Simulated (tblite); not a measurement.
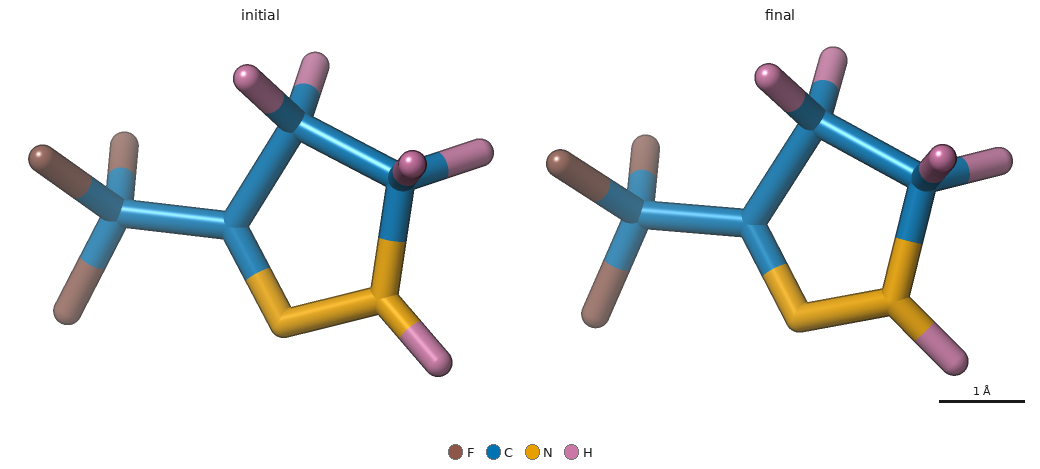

The structure of C4H5F3N2 before (left) and after (right) a relaxation, at one scale.

A stick model, seen at a tilt.

All numbers below come from GFN2-xTB geometry optimisation, gas phase (tblite 0.8.0). 

**Summarise the run.**

After 69 geometry steps the energy has fallen by 3.72 kcal/mol. An N atom moves most after the best rigid fit: 0.19 Å. By element the largest moves are N 0.19 Å, H 0.17 Å, F 0.10 Å, C 0.05 Å. Some distances before and after: C–N 1.314 → 1.278 Å, C–C 1.510 → 1.538 Å, C–F 1.359 → 1.333 Å, N–N 1.351 → 1.325 Å. Bond angles that change, for instance: C–N–H 126.1° → 121.3°, C–N–N 106.3° → 110.3°, N–N–H 119.9° → 116.4°.

Run time: the GFN2-xTB geometry optimisation behind this (14 atoms in its input) took 0.37 s (wall time) on one thread of Arm Neoverse V1, with a peak memory of 0.18 GiB. The host was shared, so the time is rough.
